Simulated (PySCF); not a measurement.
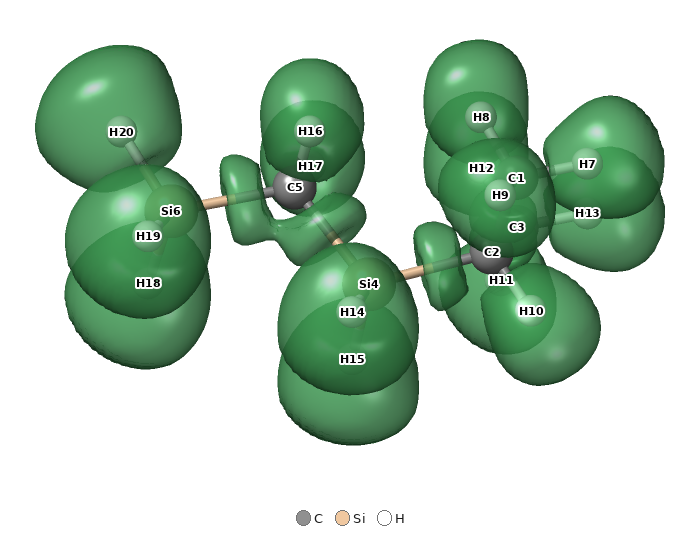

Figure 1: C$_{4}$H$_{14}$Si$_{2}$ (SMILES CC(C)[SiH2]C[SiH3]). Isosurface of the ELF at 0.75 (green), seen from one side. Only the valence region is drawn (cores and ρ < 0.01 e/Å³ removed).

Geometry: GFN2-xTB.

All numbers below come from PBE0/pcSseg-1, SCF density, gas phase, non-relativistic in PySCF.

Input

```
{"job": {"kind": "nmr", "xc": "PBE0", "basis": "pcSseg-1"}, "charge": 0, "multiplicity": 1}
C     -1.864418    -1.374878    -0.076463
C     -1.576626     0.033818     0.436317
C     -1.966264     1.063249    -0.621358
Si     0.243572     0.234363     0.993638
C      1.438173    -0.042748    -0.456379
Si     3.276045     0.129428    -0.019057
H     -2.919214    -1.487482    -0.326934
H     -1.283999    -1.581503    -0.973697
H     -1.610857    -2.120622     0.674028
H     -2.212290     0.202970     1.312329
H     -1.787543     2.074733    -0.262785
H     -1.387165     0.915289    -1.530924
H     -3.021614     0.973447    -0.878430
H      0.508672    -0.745312     2.056920
H      0.412951     1.591796     1.531545
H      1.271684    -1.036628    -0.872701
H      1.202756     0.662155    -1.254177
H      3.544611     1.478708     0.480245
H      3.638252    -0.852901     1.003610
H      4.088126    -0.107204    -1.218762
```

Run with:

```sh
OMP_NUM_THREADS=1 python probes_run.py task.json out
```

### Identify the bonds, lone pairs and shells in this picture.

The ELF exceeds this value in two regions between bonded C–C atoms (shared pairs), one region between bonded C–Si atoms (shared pairs), 14 regions around hydrogen nuclei and one region on C in which the atom's valence shell and bonds are merged.

Values along some short contacts:
C–C (1.53 Å): the ELF peaks at about 0.95 between the atoms, as expected for a covalent bond. C–Si (1.90 Å): the ELF peaks at about 0.95 between the atoms: localised, covalent bonding.

Timing: the PBE0/pcSseg-1 NMR shielding run behind this (20 atoms in its input) took 18 s of wall time on one thread of AMD EPYC 9R45, with a peak memory of 0.78 GiB. The host was shared with other jobs, which can slow a run.
